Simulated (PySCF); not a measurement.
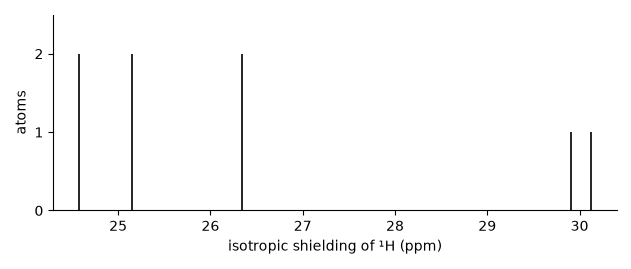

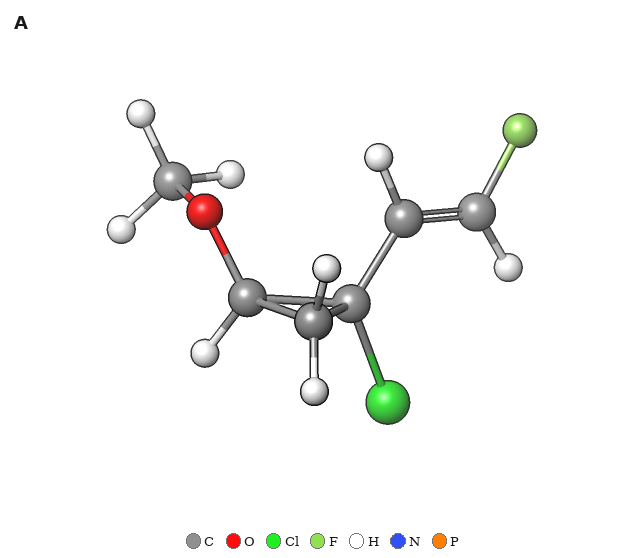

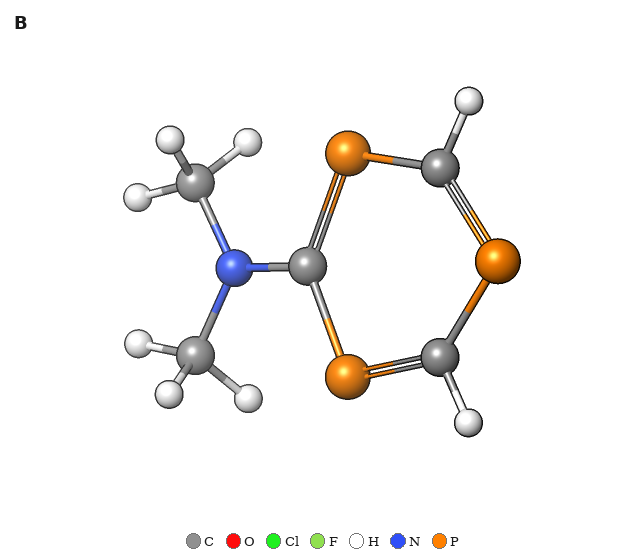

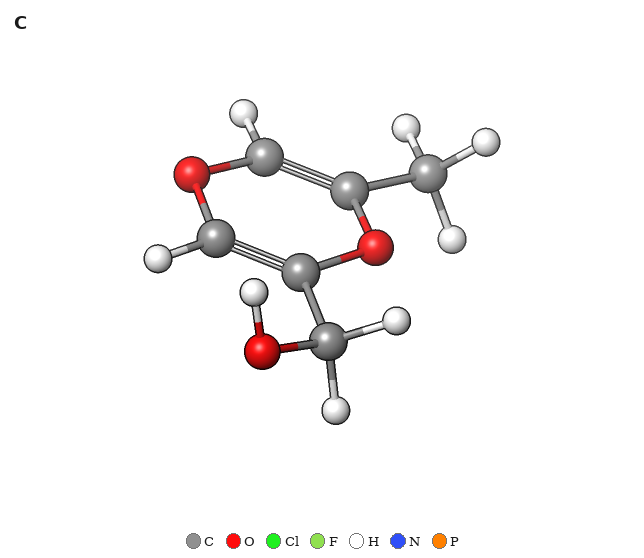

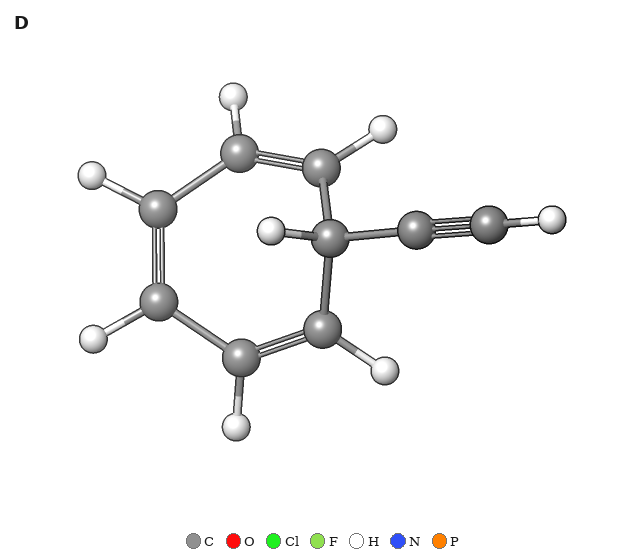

The sticks are computed shieldings of one of the molecules, for one fixed geometry (GFN2-xTB) with near-equal lines merged to their mean. Low shielding means a high chemical shift. Method: GIAO PBE0/pcSseg-1 NMR shielding, non-relativistic, gas phase (PySCF 2.14.0).

Question: Which molecule gives this pattern?

Answer: D, `C#CC1C=CC=CC=C1`. Its 8 H atoms give lines at 24.57 (2 atoms), 25.15 (2 atoms), 26.34 (2 atoms), 29.91, 30.12 ppm.

The geometry is semi-empirical. Around P such bond lengths and angles can be off by a tenth of an ångström or more and by several degrees, and values that hang on the shape move with them.

Time and hardware: 4 timed runs behind this (PBE0/pcSseg-1 NMR shielding; inputs of 17 atoms) needed 25 to 43 s of wall time each, on one thread of Arm Neoverse V2. The hosts were shared with other jobs.
